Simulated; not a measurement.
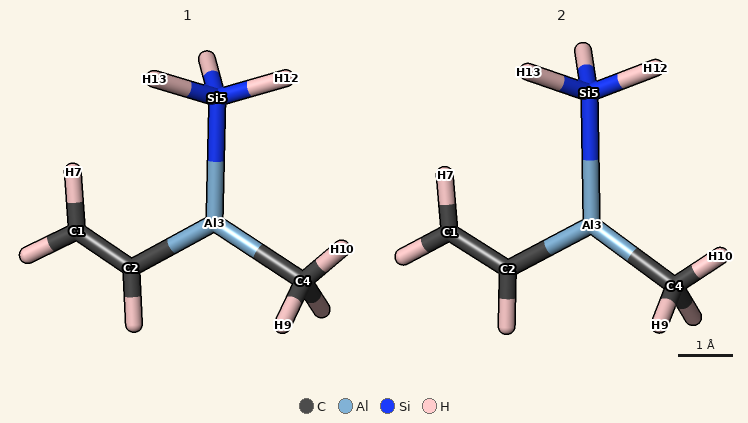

Two geometries of C3H9AlSi, drawn at one scale. One is the start of a relaxation, the other its converged end. Style: stick. Shown at a tilt.

Computed with RHF/6-31G* in the program. Set-up: no spin polarisation; force threshold 0.015 eV/Å; at most 40 steps.

> Which geometry has the lower energy?

Structure 2 is the relaxed one. The run was meant to prepare an end point of a later path (torsion) calculation, from a guessed geometry; whether the relaxed structure still is that end point isn't judged here. Over 9 accepted moves (10 points after the start) the energy falls by 0.682 eV. Largest force component: 4.5 eV/Å at the start, 0.012 eV/Å at the end. The line search rejected the trial step at point 2 of the run, counted from 0. The largest move after the best rigid fit is that of an H atom, 0.22 Å. Largest moves by element: H 0.22 Å, C 0.11 Å, Si 0.10 Å, Al 0.08 Å. Near-neighbour distances that change, for instance: Al–Si 2.365 → 2.488 Å, Al–C 2.058 → 1.978 Å, C–H 1.162 → 1.090 Å, C–C 1.266 → 1.331 Å. Among the angles between lasting bonds that change: H–C–H 114.9° → 107.5°, C–C–H 122.2° → 115.8°, Al–C–H 105.2° → 111.2°.

The run behind this (14 atoms in its input) needed 36 s of wall time on one thread of Arm Neoverse V1, with a peak memory of 0.2 GiB. Command: `dft run input.yaml --threads 1 --pin off --max-ram 2048MiB --backend cpu --events-out ev --progress --plain --runs-dir out`. The host was shared with other jobs. The program was a development build.
